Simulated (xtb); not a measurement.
# GFN2-xTB run of C4H7S− (SMILES C=CCC[S-])

What is the vertical singlet–triplet gap of C4H7S− at GFN2-xTB? 

Program for the calculation: xtb 6.7.1.

4 further runs of the same task are left out: 4 set aside as unsound or not needed.

## 1. The structure to begin with

The species is C4H7S− (12 atoms), meant as a singlet with charge -1. SMILES: `C=CCC[S-]`. The coordinates come from a GFN2-xTB relaxation. This is one conformer, not always the lowest.

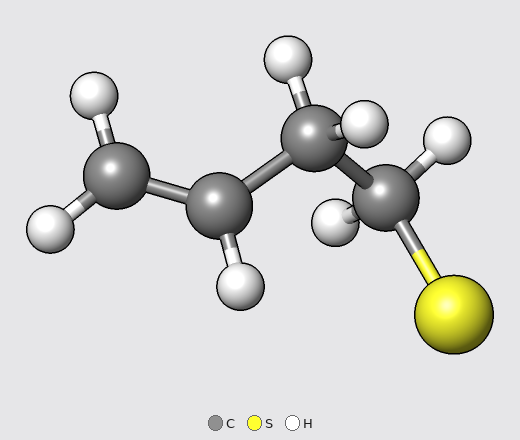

Viewed from a chosen angle; carbon grey, sulfur yellow, hydrogen white.

## 2. Energy and gradient at GFN2-xTB

coord

```
$coord
     -1.982681752696      2.688135412280      1.840971190610  c
     -1.392217927796      0.392609499652      1.045679951062  c
      1.206287774394     -0.526817849023      0.530105972480  c
      1.415745018047     -1.514388721753     -2.205310387438  c
     -0.343816771114     -4.379289115730     -2.732921921434  s
     -3.913622804100      3.280356682477      2.126168657339  h
     -0.552007898264      4.088592545979      2.245996190901  h
     -2.849026694531     -0.983432372516      0.635968429982  h
      1.640603529616     -2.111447690828      1.787208482365  h
      2.595576626696      0.982279639580      0.856367187897  h
      0.754699922392     -0.040402344544     -3.512849687589  h
      3.420479874618     -1.876176788312     -2.617384066174  h
$end
```

Run with:

```bash
$ xtb coord --grad --json --gfn 2 -c -1 --parallel 1 > run.log 2> xtb.err
```

Log:

```text
* xtb version 6.7.1
[...]
          :  # basis functions                  33          :
[...]
          :  # electrons                        30          :
[...]
          :  Hamiltonian                  GFN2-xTB          :
[...]
          :  net charge                         -1          :
          :  unpaired electrons                  0          :
[...]
   *** convergence criteria satisfied after 12 iterations ***
[...]
         ::                     SUMMARY                     ::
         :::::::::::::::::::::::::::::::::::::::::::::::::::::
         :: total energy             -15.542690139765 Eh    ::
         :: gradient norm              0.000557006529 Eh/a0 ::
         :: HOMO-LUMO gap              0.974136882718 eV    ::
         ::.................................................::
         :: SCC energy               -15.750057499500 Eh    ::
         :: -> isotropic ES            0.136029172810 Eh    ::
         :: -> anisotropic ES          0.006549378329 Eh    ::
         :: -> anisotropic XC          0.013758516071 Eh    ::
         :: -> dispersion             -0.008081075657 Eh    ::
         :: repulsion energy           0.207367359735 Eh    ::
         :: add. restraining           0.000000000000 Eh    ::
         :: total charge              -0.999999999682 e     ::
         :::::::::::::::::::::::::::::::::::::::::::::::::::::
[...]
        15        2.0000           -0.1008847              -2.7452 (HOMO)
        16                         -0.0650859              -1.7711 (LUMO)
[...]
     #   Z          covCN         q      C6AA      α(0)
     1   6 c        2.836    -0.111    30.797     9.094
     2   6 c        2.889    -0.014    28.356     8.730
     3   6 c        3.827    -0.035    21.169     6.547
     4   6 c        3.795     0.078    19.295     6.255
     5  16 s        0.996    -0.890   181.987    22.817
     6   1 h        0.926    -0.003     3.116     2.761
     7   1 h        0.926    -0.003     3.104     2.755
     8   1 h        0.925     0.049     2.326     2.385
     9   1 h        0.924     0.027     2.629     2.536
    10   1 h        0.923    -0.021     3.444     2.902
    11   1 h        0.923    -0.040     3.861     3.073
    12   1 h        0.923    -0.038     3.817     3.055
[...]
molecular dipole:
                 x           y           z       tot (Debye)
 q only:        0.316       3.418       2.314
   full:        0.669       4.013       2.426      12.040
molecular quadrupole (traceless):
[...]
          | TOTAL ENERGY              -15.542690139765 Eh   |
          | GRADIENT NORM               0.000557006529 Eh/α |
          | HOMO-LUMO GAP               0.974136882718 eV   |
           -------------------------------------------------
[...]
```

Standard error:

```text
normal termination of xtb
```

It took 0.042 s on 1 thread of AMD EPYC 9R45 (Zen 5), shared host.

## 3. The triplet at the same level

xtb.inp

```
$chrg -1
$spin 2
$end
```

struc.tmol

```
$coord
     -1.982681752696      2.688135412280      1.840971190610  c
     -1.392217927796      0.392609499652      1.045679951062  c
      1.206287774394     -0.526817849023      0.530105972480  c
      1.415745018047     -1.514388721753     -2.205310387438  c
     -0.343816771114     -4.379289115730     -2.732921921434  s
     -3.913622804100      3.280356682477      2.126168657339  h
     -0.552007898264      4.088592545979      2.245996190901  h
     -2.849026694531     -0.983432372516      0.635968429982  h
      1.640603529616     -2.111447690828      1.787208482365  h
      2.595576626696      0.982279639580      0.856367187897  h
      0.754699922392     -0.040402344544     -3.512849687589  h
      3.420479874618     -1.876176788312     -2.617384066174  h
$end
```

Run with:

```bash
$ xtb struc.tmol --gfn 2 --grad --input xtb.inp | tee out.txt
```

Log:

```text
* xtb version 6.7.1
[...]
          :  # basis functions                  33          :
[...]
          :  # electrons                        30          :
[...]
          :  Hamiltonian                  GFN2-xTB          :
[...]
          :  net charge                         -1          :
          :  unpaired electrons                  2          :
[...]
   *** convergence criteria satisfied after 19 iterations ***
[...]
         ::                     SUMMARY                     ::
         :::::::::::::::::::::::::::::::::::::::::::::::::::::
         :: total energy             -15.401251581820 Eh    ::
         :: gradient norm              0.139136126687 Eh/a0 ::
         :: HOMO-LUMO gap              0.329860051961 eV    ::
         ::.................................................::
         :: SCC energy               -15.608618941554 Eh    ::
         :: -> isotropic ES            0.105375183506 Eh    ::
         :: -> anisotropic ES          0.007376930821 Eh    ::
         :: -> anisotropic XC          0.006798220184 Eh    ::
         :: -> dispersion             -0.008488973653 Eh    ::
         :: repulsion energy           0.207367359735 Eh    ::
         :: add. restraining           0.000000000000 Eh    ::
         :: total charge              -1.000000000000 e     ::
         :::::::::::::::::::::::::::::::::::::::::::::::::::::
[...]
        16        0.9983            0.0016954               0.0461 (HOMO)
        17        0.0017            0.0138175               0.3760 (LUMO)
[...]
     #   Z          covCN         q      C6AA      α(0)
     1   6 c        2.836    -0.160    32.137     9.290
     2   6 c        2.889    -0.100    30.519     9.057
     3   6 c        3.827    -0.023    20.957     6.514
     4   6 c        3.795     0.023    20.192     6.399
     5  16 s        0.996    -0.515   162.175    21.539
     6   1 h        0.926    -0.057     4.270     3.231
     7   1 h        0.926    -0.059     4.306     3.245
     8   1 h        0.925    -0.027     3.570     2.955
     9   1 h        0.924    -0.014     3.311     2.846
    10   1 h        0.923    -0.026     3.545     2.945
    11   1 h        0.923    -0.015     3.332     2.855
    12   1 h        0.923    -0.028     3.598     2.966
[...]
molecular dipole:
                 x           y           z       tot (Debye)
 q only:        0.774       1.419       0.754
   full:        1.175       2.031       0.859       6.351
molecular quadrupole (traceless):
[...]
          | TOTAL ENERGY              -15.401251581820 Eh   |
          | GRADIENT NORM               0.139136126687 Eh/α |
          | HOMO-LUMO GAP               0.329860051961 eV   |
           -------------------------------------------------
[...]
```

Standard error:

```text
normal termination of xtb
```

Run time: 0.038 s. Hardware: 1 thread of AMD EPYC 9R45 (Zen 5), shared host.

## 4. Summary of results

Level: GFN2-xTB.

| quantity | value |
| --- | --- |
| singlet: total energy | -15.54269 Eh |
| singlet: HOMO energy | -2.75 eV |
| singlet: LUMO energy | -1.77 eV |
| singlet: HOMO–LUMO gap | 0.97 eV |
| singlet: dispersion energy | -21.22 kJ/mol |
| singlet: largest force on an atom | 0.016 eV/Å |
| singlet: mean polarisability (D4 model) | 72.9 bohr³ |
| triplet: total energy | -15.40125 Eh |
| triplet: HOMO energy (partly filled) | 0.05 eV |
| triplet: LUMO energy | 0.38 eV |
| triplet: dispersion energy | -22.29 kJ/mol |
| triplet: largest force on an atom | 4.835 eV/Å |
| triplet: mean polarisability (D4 model) | 73.8 bohr³ |
| vertical energy of the triplet above the singlet | 3.849 eV |

**Reading.** The method runs without spin polarisation, so open shells lack the exchange term that lowers high spin: such gaps come out too high and can have the wrong sign. At this shape the triplet lies 3.85 eV (371 kJ/mol) above the singlet. For an anion a state so high probably lies above electron detachment. Mulliken charges (triplet) run from -0.51 on S5 to +0.02 on C4. The HOMO (triplet) lies at positive energy, 0.05 eV: the electron is unbound at this level or held by a compact basis; values depend on the basis.
